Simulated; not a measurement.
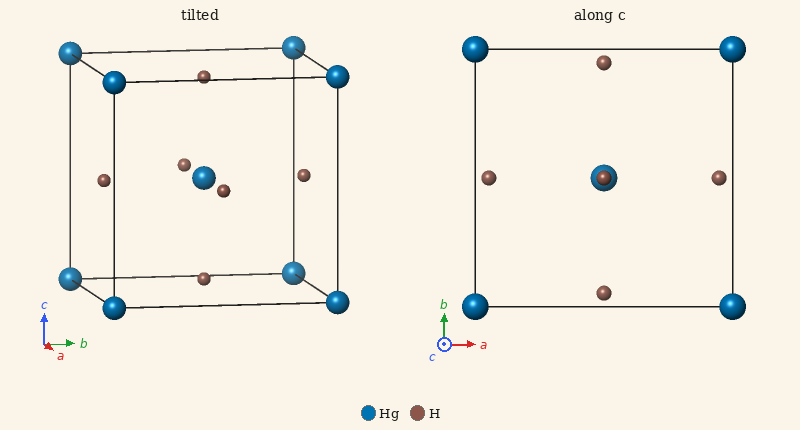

The structure above is drawn in ball-and-stick style and viewed slightly off an axis and along the c axis. One conventional unit cell is framed, with atoms on its boundary repeated.

HgH$_{3}$, space group Pm-3m (No. 221), a = 7.167 Å, b = 7.167 Å, c = 7.167 Å, α = 90.00°, β = 90.00°, γ = 90.00°. The structure was taken from a random cell made by a generator, so it need not be a real form of the compound. Earlier steps of the study may have refined or changed the cell and positions. The program was used for an electronic-structure calculation on it.

This one geometry was computed with an electronic-structure code (DFT, plane waves, PAW) at three levels of theory: r2SCAN, PBE with spin-orbit coupling and PBE.

**How does the band gap change with the level of theory?**

PBE with spin-orbit coupling: a gap of 4.42 eV, direct; PBE: a gap of 4.85 eV, direct; r2SCAN: a gap of 5.35 eV, direct.

**Collect the results in a table.**

| level | cutoff (eV) | k-mesh of the run's cell | gap (eV) | pressure (GPa) |
| --- | --- | --- | --- | --- |
| r2SCAN | 500 | 4×4×4 | 5.35 | -0.1 |
| PBE with spin-orbit coupling | 420 | 4×4×4 | 4.42 | 0.0 |
| PBE | 420 | 4×4×4 | 4.85 | 0.0 |

Gaps are taken on the k-mesh, the band path or extra points of each run.

Wall-clock times with 8 atoms in the input: PBE single point, 81 s; r2SCAN single point, 1.8 min; PBE single point with spin-orbit coupling, 2.1 min. They ran on one thread of Intel Xeon Platinum 8488C (Sapphire Rapids). This isn't a like-for-like benchmark. The hosts were shared with other jobs. The program was a development build.
